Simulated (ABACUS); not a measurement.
Band-structure run of PbHNO$_{4}$ (part 1 of 3)

System: PbHNO$_{4}$ (14 atoms in the cell).
Method: Kohn-Sham DFT of a periodic cell, PBE, PseudoDojo NC SR 0.4.1 PBE standard, no spin polarisation (ABACUS 3.10.1).

The structure was built on a prototype by a generator; it need not be a known phase.

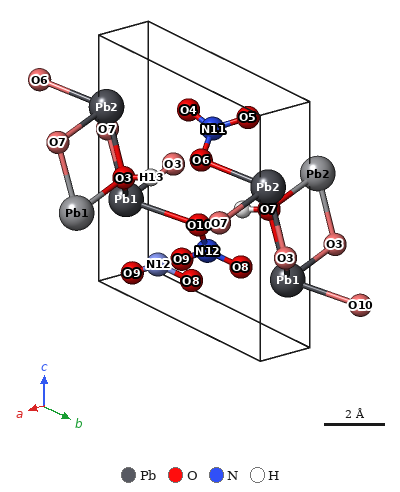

**Figure 1.** The structure as given in the input (ball-and-stick view of the cell of the calculation, seen slightly off an axis; neighbours outside the cell are drawn fainter; atoms are numbered from 1 in the order of the input). An atom can appear more than once, as a periodic image.

**Input file**
```python
"""ABACUS run from a structure file: ASE reads it, the script writes STRU, KPT and INPUT."""
import re
import subprocess
import spglib
from ase import Atoms
from ase.io import read
from ase.units import Bohr

atoms = read("HPbNO4.cif")
cell, frac, numbers = spglib.standardize_cell((atoms.cell[:], atoms.get_scaled_positions(), atoms.numbers), to_primitive=True, symprec=1e-4)
atoms = Atoms(numbers=numbers, cell=cell, scaled_positions=frac, pbc=True)  # the primitive cell
atoms = atoms[(-atoms.numbers).argsort(kind="stable")]  # ABACUS lists atoms element by element
pseudo = {'Pb': 'Pb.upf', 'O': 'O.upf', 'N': 'N.upf', 'H': 'H.upf'}
orbital = {'Pb': 'Pb_confined-atom_8au_1s1p1d.orb', 'O': 'O_confined-atom_6au_1s1p.orb', 'N': 'N_confined-atom_6au_1s1p.orb', 'H': 'H_confined-atom_6au_1s.orb'}
magmoms = None
kmesh = [5, 4, 3]
params = {
    'suffix': 'HPbNO4',
    'calculation': 'scf',
    'basis_type': 'lcao',
    'pseudo_dir': './',
    'orbital_dir': './',
    'symmetry': 1,
    'dft_functional': 'pbe',
    'ecutwfc': 100,
    'pseudo_rcut': 7,
    'nspin': 1,
    'nbands': 59,
    'ks_solver': 'genelpa',
    'smearing_method': 'fd',
    'smearing_sigma': 0.00367493,
    'scf_thr': 1e-07,
    'scf_nmax': 100,
    'mixing_type': 'broyden',
    'mixing_beta': 0.7,
    'cal_force': 1,
    'cal_stress': 1,
    'out_mul': 1,
    'out_chg': 1,
}

symbols = atoms.get_chemical_symbols()
elements = list(dict.fromkeys(symbols))
lines = ["ATOMIC_SPECIES"] + [f"{e} {atoms.get_masses()[symbols.index(e)]:.4f} {pseudo[e]}" for e in elements]
if orbital:
    lines += ["", "NUMERICAL_ORBITAL"] + [orbital[e] for e in elements]
lines += ["", "LATTICE_CONSTANT", f"{1 / Bohr:.10f}", "", "LATTICE_VECTORS"]
lines += [" ".join(f"{x:.10f}" for x in v) for v in atoms.cell]
lines += ["", "ATOMIC_POSITIONS", "Direct"]
for e in elements:
    lines += ["", e, "0.0", str(symbols.count(e))]
    for i, p in enumerate(atoms.get_scaled_positions(wrap=False)):
        if symbols[i] == e:
            mag = "" if magmoms is None else " mag " + " ".join(str(x) for x in (magmoms[i] if isinstance(magmoms[i], list) else [magmoms[i]]))
            lines.append(" ".join(f"{x:.10f}" for x in p) + " 1 1 1" + mag)
open("STRU", "w").write("\n".join(lines) + "\n")
open("KPT", "w").write("K_POINTS\n0\nGamma\n%d %d %d 0 0 0\n" % tuple(kmesh))
open("INPUT", "w").write("INPUT_PARAMETERS\n" + "".join(f"{k:<20s}{v}\n" for k, v in params.items()))

done = subprocess.run(['mpirun', '-np', '8', 'abacus'])
if done.returncode:
    raise SystemExit(done.returncode)
log = open("OUT.HPbNO4/running_scf.log").read()
print("final energy (eV):", re.findall(r"FINAL_ETOT_IS (\S+)", log))
```

**File HPbNO4.cif**
```
data_HPbNO4
_cell_length_a 4.12041530
_cell_length_b 6.42744477
_cell_length_c 8.34287631
_cell_angle_alpha 112.22642220
_cell_angle_beta 90.02460640
_cell_angle_gamma 90.02345171
_space_group_name_H-M_alt 'P1'
_space_group_name_Hall 'P 1'
_space_group_IT_number 1
loop_
_space_group_symop_operation_xyz
'x,y,z'
loop_
_atom_site_label
_atom_site_type_symbol
_atom_site_symmetry_multiplicity
_atom_site_Wyckoff_symbol
_atom_site_fract_x
_atom_site_fract_y
_atom_site_fract_z
_atom_site_occupancy
H1 H 1 a 0.9036600000 0.2932800000 0.5114900000 1
H2 H 1 a 0.4033700000 0.7068100000 0.4885800000 1
Pb1 Pb 1 a 0.3945500000 0.9841200000 0.2927500000 1
Pb2 Pb 1 a 0.8948900000 0.0159900000 0.7073400000 1
N1 N 1 a 0.6340900000 0.5928000000 0.7927000000 1
N2 N 1 a 0.1338600000 0.4071300000 0.2072500000 1
O1 O 1 a 0.9082900000 0.1276500000 0.4563100000 1
O2 O 1 a 0.5379200000 0.4142700000 0.8050300000 1
O3 O 1 a 0.5348300000 0.7811900000 0.8939800000 1
O4 O 1 a 0.8371800000 0.5844100000 0.6732800000 1
O5 O 1 a 0.4081700000 0.8724400000 0.5437600000 1
O6 O 1 a 0.0377400000 0.5855600000 0.1948000000 1
O7 O 1 a 0.0342900000 0.2186600000 0.1060300000 1
O8 O 1 a 0.3371600000 0.4156900000 0.3267000000 1
```

**File INPUT**
```
INPUT_PARAMETERS
suffix              HPbNO4
calculation         scf
basis_type          lcao
pseudo_dir          ./
orbital_dir         ./
symmetry            1
dft_functional      pbe
ecutwfc             100
pseudo_rcut         7
nspin               1
nbands              59
ks_solver           genelpa
smearing_method     fd
smearing_sigma      0.00367493
scf_thr             1e-07
scf_nmax            100
mixing_type         broyden
mixing_beta         0.7
cal_force           1
cal_stress          1
out_mul             1
out_chg             1
```

**File STRU**
```
ATOMIC_SPECIES
Pb 207.2000 Pb.upf
O 15.9990 O.upf
N 14.0070 N.upf
H 1.0080 H.upf

NUMERICAL_ORBITAL
Pb_confined-atom_8au_1s1p1d.orb
O_confined-atom_6au_1s1p.orb
N_confined-atom_6au_1s1p.orb
H_confined-atom_6au_1s.orb

LATTICE_CONSTANT
1.8897261258

LATTICE_VECTORS
4.1204153000 0.0000000000 0.0000000000
-0.0026308145 6.4274442316 0.0000000000
-0.0035829541 -3.1558424968 7.7229677212

ATOMIC_POSITIONS
Direct

Pb
0.0
2
0.3945500000 0.9841200000 0.2927500000 1 1 1
0.8948900000 0.0159900000 0.7073400000 1 1 1

O
0.0
8
0.9082900000 0.1276500000 0.4563100000 1 1 1
0.5379200000 0.4142700000 0.8050300000 1 1 1
0.5348300000 0.7811900000 0.8939800000 1 1 1
0.8371800000 0.5844100000 0.6732800000 1 1 1
0.4081700000 0.8724400000 0.5437600000 1 1 1
0.0377400000 0.5855600000 0.1948000000 1 1 1
0.0342900000 0.2186600000 0.1060300000 1 1 1
0.3371600000 0.4156900000 0.3267000000 1 1 1

N
0.0
2
0.6340900000 0.5928000000 0.7927000000 1 1 1
0.1338600000 0.4071300000 0.2072500000 1 1 1

H
0.0
2
0.9036600000 0.2932800000 0.5114900000 1 1 1
0.4033700000 0.7068100000 0.4885800000 1 1 1
```

**File KPT**
```
K_POINTS
0
Gamma
5 4 3 0 0 0
```

Machine: 8 threads of Intel Xeon (Sapphire Rapids), 32 GiB of memory available, shared host.

Launched with:
```bash
OMP_NUM_THREADS=1 python run_abacus.py > log
```

**What the program printed**
```
ABACUS v3.10.1

               Atomic-orbital Based Ab-initio Computation at UStc

 ------------------------------------------------------------------------------------

 READING GENERAL INFORMATION
                           global_out_dir = OUT.HPbNO4/
                           global_in_card = INPUT
                               pseudo_dir = ./
                              orbital_dir = ./
                                    DSIZE = 8
                                    GSIZE = 1

 READING UNITCELL INFORMATION
                                    ntype = 4
                  lattice constant (Bohr) = 1.88973
              lattice constant (Angstrom) = 1

 READING ATOM TYPE 1
                               atom label = Pb
                      L=0, number of zeta = 1
                      L=1, number of zeta = 1
                      L=2, number of zeta = 1
             number of atom for this type = 2

 READING ATOM TYPE 2
                               atom label = O
                      L=0, number of zeta = 1
                      L=1, number of zeta = 1
             number of atom for this type = 8

 READING ATOM TYPE 3
                               atom label = N
                      L=0, number of zeta = 1
                      L=1, number of zeta = 1
             number of atom for this type = 2

 READING ATOM TYPE 4
                               atom label = H
                      L=0, number of zeta = 1
             number of atom for this type = 2

                        TOTAL ATOM NUMBER = 14
DIRECT COORDINATES
    atom                   x                   y                   z     mag                  vx                  vy                  vz
taud_Pb1            0.3945500000        0.9841200000        0.2927500000  0.0000        0.0000000000        0.0000000000        0.0000000000
taud_Pb2            0.8948900000        0.0159900000        0.7073400000  0.0000        0.0000000000        0.0000000000        0.0000000000
taud_O1            0.9082900000        0.1276500000        0.4563100000  0.0000        0.0000000000        0.0000000000        0.0000000000
taud_O2            0.5379200000        0.4142700000        0.8050300000  0.0000        0.0000000000        0.0000000000        0.0000000000
taud_O3            0.5348300000        0.7811900000        0.8939800000  0.0000        0.0000000000        0.0000000000        0.0000000000
taud_O4            0.8371800000        0.5844100000        0.6732800000  0.0000        0.0000000000        0.0000000000        0.0000000000
taud_O5            0.4081700000        0.8724400000        0.5437600000  0.0000        0.0000000000        0.0000000000        0.0000000000
taud_O6            0.0377400000        0.5855600000        0.1948000000  0.0000        0.0000000000        0.0000000000        0.0000000000
taud_O7            0.0342900000        0.2186600000        0.1060300000  0.0000        0.0000000000        0.0000000000        0.0000000000
taud_O8            0.3371600000        0.4156900000        0.3267000000  0.0000        0.0000000000        0.0000000000        0.0000000000
taud_N1            0.6340900000        0.5928000000        0.7927000000  0.0000        0.0000000000        0.0000000000        0.0000000000
taud_N2            0.1338600000        0.4071300000        0.2072500000  0.0000        0.0000000000        0.0000000000        0.0000000000
taud_H1            0.9036600000        0.2932800000        0.5114900000  0.0000        0.0000000000        0.0000000000        0.0000000000
taud_H2            0.4033700000        0.7068100000        0.4885800000  0.0000        0.0000000000        0.0000000000        0.0000000000

                          Volume (Bohr^3) = 1380.26
                             Volume (A^3) = 204.533

 Lattice vectors: (Cartesian coordinate: in unit of a_0)
             +4.12042                  +0                  +0
          -0.00263081            +6.42744                  +0
          -0.00358295            -3.15584            +7.72297
 Reciprocal vectors: (Cartesian coordinate: in unit of 2 pi/a_0)
            +0.242694         +9.9337e-05        +0.000153186
                   -0           +0.155583          +0.0635759
                   +0                  -0           +0.129484
 The esolver type has been set to : ksdft_lcao

                PAO radial cut off (Bohr) = 7

 Read in pseudopotential file is Pb.upf
                     pseudopotential type = NC
          exchange-correlation functional = PBE
                 nonlocal core correction = 1
                        valence electrons = 14
                                     lmax = 2
                           number of zeta = 3
                     number of projectors = 6
                           L of projector = 0
                           L of projector = 0
                           L of projector = 1
                           L of projector = 1
                           L of projector = 2
                           L of projector = 2
                PAO radial cut off (Bohr) = 7

 Read in pseudopotential file is O.upf
                     pseudopotential type = NC
          exchange-correlation functional = PBE
                 nonlocal core correction = 1
                        valence electrons = 6
                                     lmax = 2
                           number of zeta = 2
                     number of projectors = 5
                           L of projector = 0
                           L of projector = 0
                           L of projector = 1
                           L of projector = 1
                           L of projector = 2
                PAO radial cut off (Bohr) = 7

 Read in pseudopotential file is N.upf
                     pseudopotential type = NC
          exchange-correlation functional = PBE
                 nonlocal core correction = 1
                        valence electrons = 5
                                     lmax = 1
                           number of zeta = 2
                     number of projectors = 4
                           L of projector = 0
                           L of projector = 0
                           L of projector = 1
                           L of projector = 1
                PAO radial cut off (Bohr) = 7

 Read in pseudopotential file is H.upf
                     pseudopotential type = NC
          exchange-correlation functional = PBE
                 nonlocal core correction = 0
                        valence electrons = 1
                                     lmax = 1
                           number of zeta = 1
                     number of projectors = 3
                           L of projector = 0
                           L of projector = 0
                           L of projector = 1
     initial pseudo atomic orbital number = 60

 SETUP THE ELECTRONS NUMBER
            electron number of element Pb = 14
      total electron number of element Pb = 28
             electron number of element O = 6
       total electron number of element O = 48
             electron number of element N = 5
       total electron number of element N = 10
             electron number of element H = 1
       total electron number of element H = 2
            AUTOSET number of electrons:  = 88
                           occupied bands = 44
                                   NLOCAL = 60
                                   NBANDS = 59
                                   NBANDS = 59
                                   NLOCAL = 60

%%%%%%%%%%%%%%%%%%%%%%%%%%%%%%%%%%%%%%%%%%%%%%%%%%%%%%%%%%%%%%%%%%%%%%%%%%%%%%%%%%%%%%%%%%%%%%%%%%%%%%%%%%
 Warning: the number of valence electrons in pseudopotential > 4 for Pb: [Xe] 4f14 5d10 6s2 6p2
 Pseudopotentials with additional electrons can yield (more) accurate outcomes, but may be less efficient.
 If you're confident that your chosen pseudopotential is appropriate, you can safely ignore this warning.
%%%%%%%%%%%%%%%%%%%%%%%%%%%%%%%%%%%%%%%%%%%%%%%%%%%%%%%%%%%%%%%%%%%%%%%%%%%%%%%%%%%%%%%%%%%%%%%%%%%%%%%%%%

 SETUP THE PLANE WAVE BASIS
 energy cutoff for charge/potential (unit:Ry) = 400
            fft grid for charge/potential = [ 50, 80, 108 ]
                        fft grid division = [ 5, 5, 2 ]
        big fft grid for charge/potential = [ 10, 16, 54 ]
                                     nbxx = 1120
                                     nrxx = 56000

 SETUP PLANE WAVES FOR CHARGE/POTENTIAL
                    number of plane waves = 186447
                         number of sticks = 3001

 PARALLEL PW FOR CHARGE/POTENTIAL
     PROC   COLUMNS(POT)             PW
        1            375          23305
        2            375          23305
        3            375          23306
        4            375          23306
        5            375          23306
        6            375          23306
        7            376          23307
        8            375          23306
 --------------- sum -------------------
        8           3001         186447
                            number of |g| = 22198
                                  max |g| = 36.1824
                                  min |g| = 0.155791

----------- Double Check Mixing Parameters Begin ------------
mixing_type: broyden
mixing_beta: 0.7
mixing_gg0: 1
mixing_gg0_min: 0.1
mixing_ndim: 8
----------- Double Check Mixing Parameters End ------------

 LATTICE VECTORS: (CARTESIAN COORDINATE: IN UNIT OF A0)
             +4.12042                  +0                  +0
          -0.00263081            +6.42744                  +0
          -0.00358295            -3.15584            +7.72297
                       right hand lattice = 1
                                   NORM_A = 4.12042
                                   NORM_B = 6.42744
                                   NORM_C = 8.34288
                           ALPHA (DEGREE) = 112.226
                           BETA  (DEGREE) = 90.0246
                           GAMMA (DEGREE) = 90.0235

 The lattice vectors have been changed (STRU_SIMPLE.cif)
```
